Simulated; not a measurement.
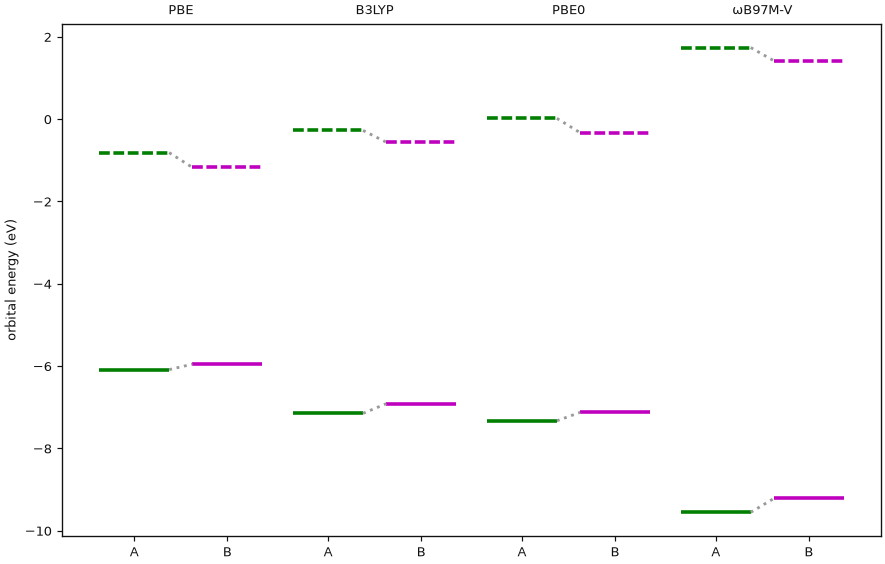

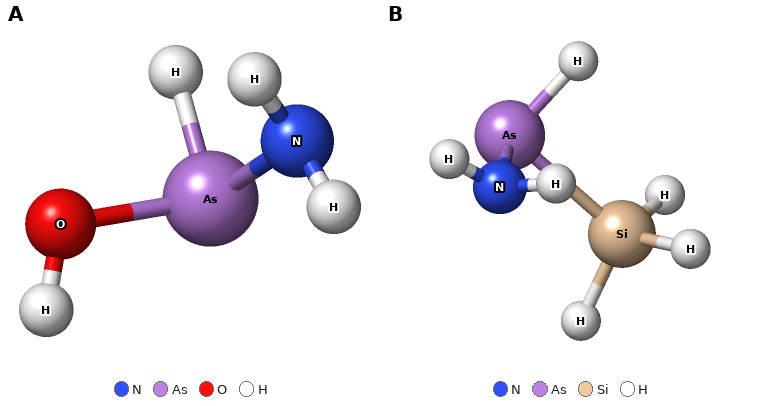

One change: A, AsNH₄O (SMILES N[AsH]O), becomes B, SiAsNH₆ (SMILES N[AsH][SiH3]). OH on As is replaced by SiH₃. HOMO (solid) and LUMO (dashed) computed in def2-TZVPP at PBE0-D4/def2-TZVP geometries, both minima by their frequencies, gas phase. Empty levels above zero depend strongly on the basis.

Question: What does the change do to HOMO and LUMO?

Answer: PBE: the HOMO rises by 0.13 eV, the LUMO falls by 0.36 eV, and the separation goes from 5.27 to 4.78 eV. B3LYP: the HOMO rises by 0.24 eV, the LUMO falls by 0.29 eV, and the separation goes from 6.87 to 6.35 eV. PBE0: the HOMO rises by 0.20 eV, the LUMO falls by 0.35 eV, and the separation goes from 7.35 to 6.79 eV. ωB97M-V: the HOMO rises by 0.34 eV, the LUMO falls by 0.32 eV, and the separation goes from 11.29 to 10.63 eV.

Question: Do the functionals agree on the effect?

Answer: They agree on the direction for both levels; the HOMO shift lies between 0.13 and 0.34 eV and the LUMO shift between −0.36 and −0.29 eV, while the separations themselves differ by up to 6.0 eV between functionals.
